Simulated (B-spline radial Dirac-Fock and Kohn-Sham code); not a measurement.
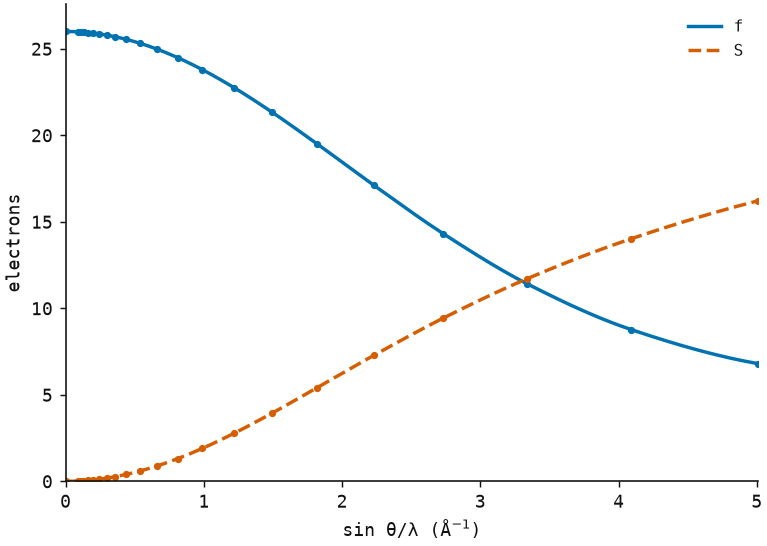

The X-ray form factor f and the incoherent scattering function S against sin θ/λ. Level of theory: the spherical Dirac–Fock density (average of configuration), S by Waller and Hartree; calculated with a B-spline radial code.

The nuclear charge is 98. What is the species?

Cf⁷²⁺: f(0) = 26 electrons, so the charge is 98 − 26 = +72.

What is f at sin θ/λ = 0.99 Å⁻¹?

23.8 electrons.
